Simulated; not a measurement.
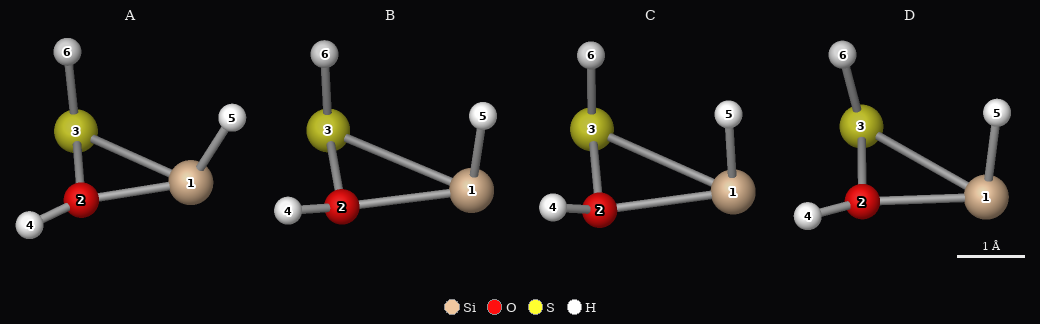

4 geometries from one relaxation of SiH3SO (charge +1), in shuffled order. A ball-and-stick model, seen at a tilt.

It is one of the separated reactants of a reaction.

All numbers below come from RKS PBE-D4/def2-SVP. Settings: force threshold 0.03 eV/Å; at most 250 steps.

Q: Order the frames from highest to lowest energy.

A: A, D, B, C. They are steps 0, 2, 3, 8, at +1.436 eV, +0.167 eV, +0.080 eV relative to the last. The largest move after the best rigid fit is that of Si1, 0.38 Å. By element the largest moves are Si 0.38 Å, H 0.36 Å, O 0.20 Å, S 0.08 Å. Among the contacts that change: Si1–S3 2.182 → 2.540 Å, Si1–O2 1.672 → 2.025 Å, Si1–H5 1.468 → 1.546 Å, O2–S3 1.680 → 1.738 Å. Bond angles that change, for instance: S3–Si1–H5 114.4° → 87.7°, O2–Si1–H5 115.9° → 89.8°, Si1–O2–H4 154.6° → 138.7°. After 8 geometry steps the energy has fallen by 1.436 eV. Largest force component: 5 eV/Å at the start, 0.024 eV/Å at the end.

Run time: the run behind this (6 atoms in its input) needed 9 s (wall time) on 2 threads of Arm Neoverse V2. Launch command: `dft run in.yaml --threads 2 --pin off --events-out ev --progress --plain --max-ram 4352MiB`. The host was shared, so the time is rough. The program was a development build.
